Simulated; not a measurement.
# Si/ZnS/CoSi2: a contact from a semiconductor to a metal, part 6 of 6

Aim: where the metal's Fermi level sits in the semiconductor's gap in Si/ZnS/CoSi2, and what the stack passes. The semiconductor is Si diamond(111), undoped, with its far face capped by hydrogen, and the metal is CoSi2 fluorite(111), with ZnS wurtzite(0001) between them (whole bilayers). After relaxation the nearest pair at the metal is Si–Zn at 2.43 Å, along the normal. The common net has a side of 3.85 Å, which strains the semiconductor by -0.5 %, the layer between by +0.0 % and the metal by +1.6 %, against typed lattice constants near PBE's. The first steps treat the bulk crystals alone.

PBE DFT, plane waves, PAW files (the session's first sound run).

So far. Step 6 (T(E) from the semiconductor into the metal, atomic …): The semiconductor's channels close between -0.45 and +0.15 eV. In the worse lead the potential repeats within 40 meV, which the program flags as too much for a lead, so the lead is short or a field runs through it. Step 7 (The contact's transmission, atomic planes in the …): The semiconductor's channels close between -0.45 and +0.15 eV.

## 9. The first cell with another functional, cutoff 500 eV

This step: r2SCAN DFT, plane waves, PAW files; ballistic transmission by layer matching between semi-infinite leads.

System of this step: Si/ZnS/CoSi2. The cell holds 52 atoms: 38 Si, 2 S, 2 Zn, 9 Co and 1 H. Cell: a = 3.850 Å, b = 3.850 Å, c = 93.224 Å, α = 90.0°, β = 90.0°, γ = 120.0°. Regions: left electrode, 20 atoms (20 Si); barrier, 4 atoms (2 S and 2 Zn); right electrode, 27 atoms (18 Si and 9 Co). Vacuum lies along c.

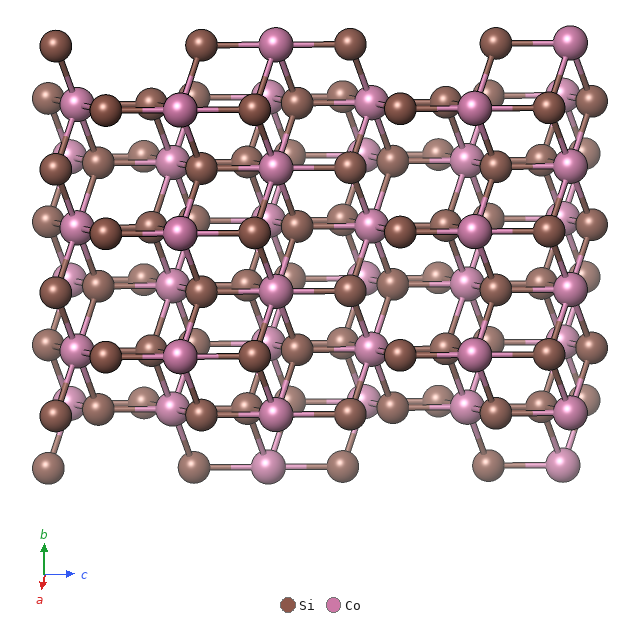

The cell of this step (silicon brown, sulfur blue, zinc yellow, cobalt pink, hydrogen grey). Drawn is a stretch of 17 Å of the 65 Å that the atoms span along c, seen along the normal of the bc plane, with neighbouring cells across it.

r2SCAN opens the gap somewhat, so the first cell is run again with it to see how the barriers share the change.

Contents of input.yaml:

```yaml
crystal:
  lattice:
    - [3.85, 0.0, 0.0]
    - [-1.925, 3.3341978046, 0.0]
    - [0.0, 0.0, 93.2242367071]
  atoms:
    - { symbol: Si, position: [0.66666667, 0.33333333, 0.1662657754] }
    - { symbol: Si, position: [0.0, 0.0, 0.1748070822] }
    - { symbol: Si, position: [0.0, 0.0, 0.2002045096] }
    - { symbol: Si, position: [0.33333333, 0.66666667, 0.2087458165] }
    - { symbol: Si, position: [0.33333333, 0.66666667, 0.2341432439] }
    - { symbol: Si, position: [0.66666667, 0.33333333, 0.2426845508] }
    - { symbol: Si, position: [0.66666667, 0.33333333, 0.2680819782] }
    - { symbol: Si, position: [0.0, 0.0, 0.276623285] }
    - { symbol: Si, position: [0.0, 0.0, 0.3020207124] }
    - { symbol: Si, position: [0.33333333, 0.66666667, 0.3105620193] }
    - { symbol: Si, position: [0.33333333, 0.66666667, 0.3359594467] }
    - { symbol: Si, position: [0.66666667, 0.33333333, 0.3445007536] }
    - { symbol: Si, position: [0.66666667, 0.33333333, 0.369898181] }
    - { symbol: Si, position: [0.0, 0.0, 0.3784394878] }
    - { symbol: Si, position: [0.0, 0.0, 0.4038369152] }
    - { symbol: Si, position: [0.33333333, 0.66666667, 0.4123782221] }
    - { symbol: Si, position: [0.33333333, 0.66666667, 0.4377756495] }
    - { symbol: Si, position: [0.66666667, 0.33333333, 0.4463169564] }
    - { symbol: Si, position: [0.66666667, 0.33333333, 0.4716280106] }
    - { symbol: Si, position: [0.0, 0.0, 0.4792644865] }
    - { symbol: S, position: [0.0, 0.0, 0.5033404761] }
    - { symbol: Zn, position: [0.33333333, 0.66666667, 0.512906672] }
    - { symbol: S, position: [0.33333333, 0.66666667, 0.5372267053] }
    - { symbol: Zn, position: [0.0, 0.0, 0.5472698199] }
    - { symbol: Si, position: [0.0, 0.0, 0.5733895931] }
    - { symbol: Co, position: [0.33333333, 0.66666667, 0.5799120066] }
    - { symbol: Si, position: [0.66666667, 0.33333333, 0.5871693027] }
    - { symbol: Si, position: [0.33333333, 0.66666667, 0.6040887862] }
    - { symbol: Co, position: [0.66666667, 0.33333333, 0.6120449918] }
    - { symbol: Si, position: [0.0, 0.0, 0.6200011974] }
    - { symbol: Si, position: [0.66666667, 0.33333333, 0.636920681] }
    - { symbol: Co, position: [0.0, 0.0, 0.6448768866] }
    - { symbol: Si, position: [0.33333333, 0.66666667, 0.6528330922] }
    - { symbol: Si, position: [0.0, 0.0, 0.6697525758] }
    - { symbol: Co, position: [0.33333333, 0.66666667, 0.6777087814] }
    - { symbol: Si, position: [0.66666667, 0.33333333, 0.685664987] }
    - { symbol: Si, position: [0.33333333, 0.66666667, 0.7025844706] }
    - { symbol: Co, position: [0.66666667, 0.33333333, 0.7105406762] }
    - { symbol: Si, position: [0.0, 0.0, 0.7184968818] }
    - { symbol: Si, position: [0.66666667, 0.33333333, 0.7354163654] }
    - { symbol: Co, position: [0.0, 0.0, 0.743372571] }
    - { symbol: Si, position: [0.33333333, 0.66666667, 0.7513287766] }
    - { symbol: Si, position: [0.0, 0.0, 0.7682482602] }
    - { symbol: Co, position: [0.33333333, 0.66666667, 0.7762044658] }
    - { symbol: Si, position: [0.66666667, 0.33333333, 0.7841606714] }
    - { symbol: Si, position: [0.33333333, 0.66666667, 0.801080155] }
    - { symbol: Co, position: [0.66666667, 0.33333333, 0.8090363606] }
    - { symbol: Si, position: [0.0, 0.0, 0.8169925662] }
    - { symbol: Si, position: [0.66666667, 0.33333333, 0.8339120498] }
    - { symbol: Co, position: [0.0, 0.0, 0.8418682554] }
    - { symbol: Si, position: [0.33333333, 0.66666667, 0.849824461] }
    - { symbol: H, position: [0.66666667, 0.33333333, 0.150175539] }
kpoints:
  mp_grid: { grid: [8, 8, 1] }
scf:
  occupations: { method: fermi_dirac, width: 0.1 }
  max_iter: 150
hamiltonian:
  xc: r2scan
efield:
  axis: 3
  dipole_correction: true
output:
  transmission:
    kmesh: [12, 12]
    e_range: [-2.5, 2.5]
    de: 0.05
    leads: [[8, 10], [37, 40]]
  dos: { projected: true, e_range: [-6, 5], de: 0.05 }
  write_potential: true
  write_density: true
  volumetric_format: npy
```

On the command line:

```console
$ dft run input.yaml --threads 8 --pin off --max-ram 24576MiB --backend cpu --events-out ev --progress --plain --runs-dir out
```

Numbers of over 12 decimals in the logs are rounded to 6 here.

Log:

```text
[...]
Crystal: 52 atoms, lattice volume = 1196.688 Å³
Basis set: ecut = 500 eV, 29877 PW (Γ), exchange–correlation on 120×120×2880 points (64 copies of the dense FFT grid, shifted against one another)
Bands: 223, of which v1, the nominal top of the filled ones, is band 171 counted from 1 (170 counted from 0)
Symmetry: 6 space group operations
[...]
k-points: 10 of 64 (time reversal used)
[...]
SCF iter   1: F=—  HF=-78958.196829 eV  |F-HF|=—  |Δ(HF+E_count)|=         —  Δρ=1.30e-2  dr2=2.45e1  dr2_τ=6.85e-1  ethr=1.77e-3  p=-0.063 e·Å  D=-9.56e-3 V/Å  ΔV_dip=0.89 eV  dr2_dipole=1.33e1  V_vac-E_F(+/−)=4.76/3.87 eV  ⟨swp⟩=8.6  Hψ=12142  notcnv=0  defer=125
[...]
SCF iter  17: F=-78958.760671 eV  HF=-78958.760671 eV  |F-HF|=1.08e-8  |Δ(HF+E_count)|=   1.14e-8  Δρ=1.04e-6  dr2=2.32e-8  dr2_τ=7.25e-10  ethr=2.92e-11  p=-0.067 e·Å  D=-1.01e-2 V/Å  ΔV_dip=0.94 eV  dr2_dipole=7.69e-10  V_vac-E_F(+/−)=5.11/4.17 eV  ⟨swp⟩=19.0  Hψ=10789  notcnv=0
SCF 1 converged in 17 iterations: F = -78958.760671 eV  dr2 = 2.32e-8
[...]
transmission: 118 of 1140 steps passed
transmission: 238 of 1140 steps passed
[...]
transmission: 1140 of 1140 steps passed
[...]
SCF converged after 17 iterations
Free energy (F): -78958.760671 eV
[...]
Internal energy: -78958.375059 eV  (E = F + TS)
E sigma→0 (E₀):  -78958.567865 eV
Entropy (-TS):   -0.385612 eV (-7.416 meV/atom)
Fermi energy:    5.103855 eV
Dipole field:    D = -0.010081 V/Å  (p = -0.066668 e·Å, saw-weighted, corrected)
Work function:   Φ+ = 5.1133 eV   Φ− = 4.1735 eV
[...]
--- Band table (eV; the first three rows and the last of 10) ---
  k-point 0: bands = [... 167 lower, 6.3631, 6.4004, 6.4004, 6.4201, 6.4870, 6.5924, 6.7173, 6.8055, ... 48 higher]
  k-point 1: bands = [... 167 lower, 5.9333, 6.1180, 6.2394, 6.3128, 6.5694, 6.6124, 6.6863, 6.7552, ... 48 higher]
  k-point 2: bands = [... 167 lower, 5.0328, 5.0823, 5.3582, 5.4244, 5.6920, 5.7304, 5.8460, 5.9995, ... 48 higher]
  k-point 9: bands = [... 167 lower, 4.3127, 4.4296, 4.5133, 4.5723, 4.5894, 4.6169, 4.6391, 5.1732, ... 48 higher]
--- Transmission ---
  basis      : 127 plane waves across, 60 finite elements along
  points     : 19, standing for a mesh of 12 x 12
[...]
channels       : 0.000000e0 a spin
[...]
slowest decay  : 0.0935 /Å at (0.4167, 0.0000)
[...]
channels       : 1.270833e0 a spin
[...]
slowest decay  : 0.1157 /Å at (0.4167, 0.0833)
  junction   : crystal 0 to crystal 1, 29.74 to 64.71 Å
    transmission   : 0.000000e0 a spin
[...]
```

Wall time 6.1 min (8 threads of Arm Neoverse V2, shared host); peak memory 14 GiB; 46 min of CPU time.

This step gave:

```yaml
free_energy: -78958.7607 eV
fermi_energy: 5.104 eV
potential_step_in_the_lower_lead: 39.9 meV
potential_step_in_the_upper_lead: 10.3 meV
work_function_upper_face: 5.113 eV
work_function_lower_face: 4.174 eV
dipole_moment: -0.06667 e·Å
dipole_field: -0.01008 V/Å
```

One spin. Transmission, zone mean against energy, zero at the Fermi level:

```tsv
energy (eV)	transmission, zone mean
-2.500	0.0732
-2.000	0.0157
-1.500	0.00590
-1.000	4.2e-4
-0.500	0
0.000	0
0.500	0.00358
1.000	0.00384
1.500	0.0206
1.600	0.118
2.000	0.183
2.250	0.224
2.500	0.286
```

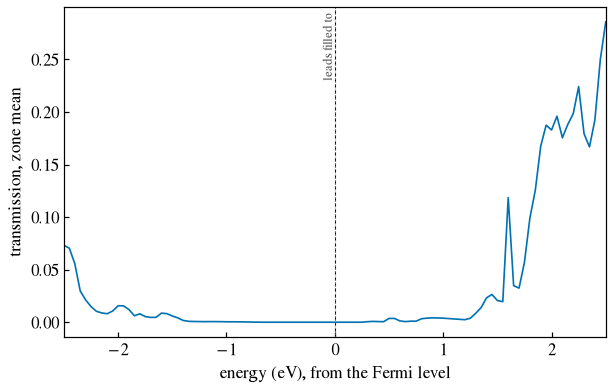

Transmission, zone mean, plotted against energy.

One spin. Open channels, zone mean against energy, zero at the Fermi level:

```tsv
energy (eV)	lower lead	upper lead
-2.500	1.59	1.15
-2.000	1.13	1.53
-1.500	0.646	1.53
-1.000	0.188	1.47
-0.500	0	1.79
0.000	0	1.27
0.500	0.292	0.979
1.000	0.833	0.611
1.500	1.40	0.389
2.000	2.15	0.799
2.500	1.83	1.67
```

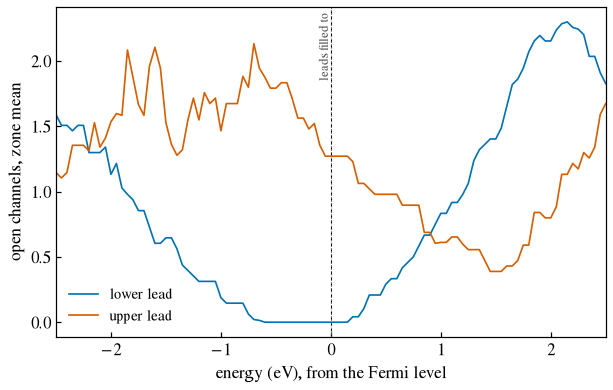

Open channels, zone mean, plotted against energy.

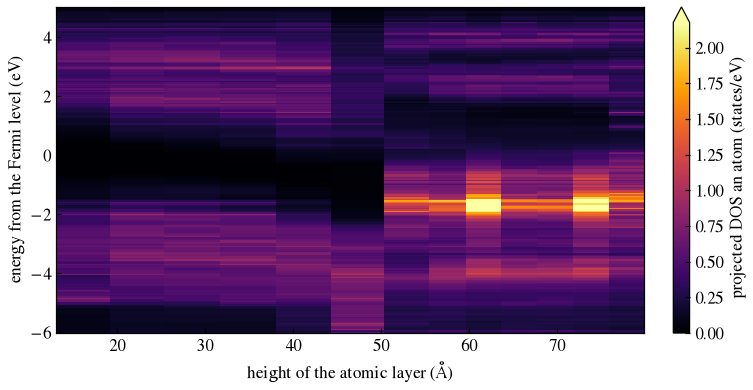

Projected DOS an atom over height of the atomic layer and energy from the Fermi level. Layers: H Si Si Si Si Si Si Si Si Si Si Si Si Si Si Si Si Si Si Si Si S Zn S Zn Si Co Si Si Co Si Si Co Si Si Co Si Si Co Si Si Co Si Si Co Si Si Co Si Si Co Si; projections on atoms miss part of the total, and the computed bands can run out at the top of the range; a column is the mean of 4 neighbouring layers, the last of those left over.

The semiconductor's channels close between -0.65 and +0.20 eV. In the worse lead the potential repeats within 40 meV, which the program flags as too much for a lead, so the lead is short or a field runs through it.

## 10. Summary of results

| Item | Value |
| --- | --- |
| valence edge of the semiconductor lead against the Fermi level, 4 planes | -0.45 eV |
| conduction edge of the semiconductor lead against the Fermi level, 4 planes | +0.15 eV |
| valence edge of the semiconductor lead against the Fermi level, 8 planes | -0.45 eV |
| conduction edge of the semiconductor lead against the Fermi level, 8 planes | +0.15 eV |
| valence edge of the semiconductor lead against the Fermi level, 12 planes | -0.45 eV |
| conduction edge of the semiconductor lead against the Fermi level, 12 planes | +0.15 eV |
| valence edge of the semiconductor lead against the Fermi level, r2SCAN | -0.65 eV |
| conduction edge of the semiconductor lead against the Fermi level, r2SCAN | +0.20 eV |

What this shows: The metal's Fermi level lies in the gap of the semiconductor, 0.15 eV under the first conduction channel and 0.45 eV over the last valence one, as read in the lead, away from the contact; bands can bend on the way there. The edges are read from the typed mesh and energy grid, to 0.05 eV at best; the semiconductor's potential still steps by 38 meV a period, so they depend on where the lead is cut. Adding 8 atomic planes to the layer under the metal moves the conduction edge by +0.00 eV, about one grid step or less. r2SCAN moves the edges to -0.65 and +0.20 eV, 0.85 eV apart on the grid against 0.60 eV. The semiconductor is undoped and only a few nanometres thick, with its far face capped by hydrogen. A semilocal functional narrows gaps, and the two barriers add up to the gap, so their sum is too small. No spin-orbit coupling, phonons, disorder or image charges enter; the interfaces are ordered, one cell wide and lattice-matched by strain. Semilocal gaps are too small, which can bring a band edge of the barrier nearer to the Fermi level than it is.

[Logs are printed without paths, hosts, clocks, repeated set-up lines and the standing remarks that a program may print on its own settings, such as how far it seeks lower states.]

[Hosts, paths, dates, database ids (printed as entryN), source tags and the programs' standing remarks are cut or masked in the printed files.]
